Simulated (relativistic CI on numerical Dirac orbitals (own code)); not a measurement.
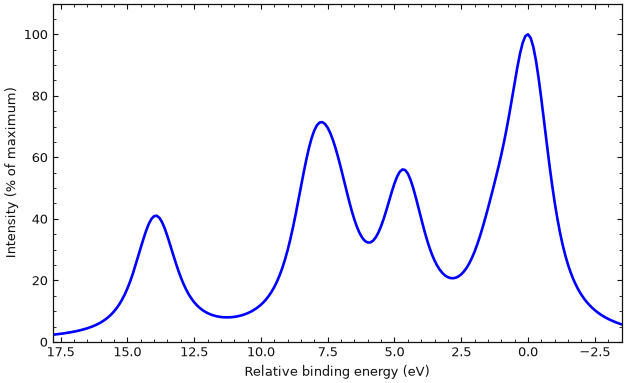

3s photoemission of nominal Ni²⁺ (d⁸) with U_dd = 6.6, U_pd = 8.4, 10Dq = 1.1 (ligand 1.5), V(eg) = 1.7, V(t2g) = −0.92 eV, final-state hopping scaled by 1. Charge-transfer multiplet model of a cubic metal–ligand cluster, up to 2 ligand holes (L), atomic integrals computed for Dirac–Coulomb–Breit ions and scaled by 0.8, 20 K, Voigt broadening (Lorentzian 1.4 eV, Gaussian 0.8 eV). Energies are counted from the highest peak in the lower part of the range.

Estimate the charge-transfer energy Δ and the make-up of the ground state.

Δ = 2 eV, below U_dd, on the charge-transfer side of the Zaanen–Sawatzky–Allen scheme. The ground state is 73 % d⁸, 26 % d⁹L and 1 % d¹⁰L², with 8.28 d electrons and S = 1.00. The main maxima lie at 0.0 eV (100), 4.7 eV (56), 7.7 eV (71) and 13.9 eV (41), heights in % of the largest.

Caveat: exchange splitting of an s hole is too large without intra-shell correlation.
